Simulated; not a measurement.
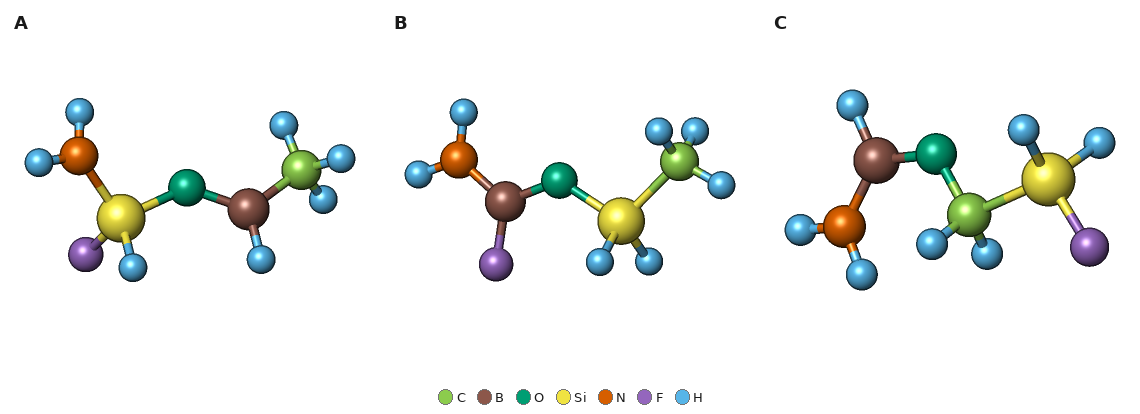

Simulated data, not a measurement (program: the program).

**Which panel belongs to which SMILES?**
(1) NBOC[SiH2]F
(2) CBO[Si@@H](N)F
(3) C[SiH2]OB(N)F

A is (2), B is (3), C is (1).

Timing: 3 timed runs behind this needed 32 to 60 s of wall time each, on 2 threads of AMD EPYC 7R13, plus one NVIDIA H100 GPU for one of the runs. Shared hosts and GPUs; development build.
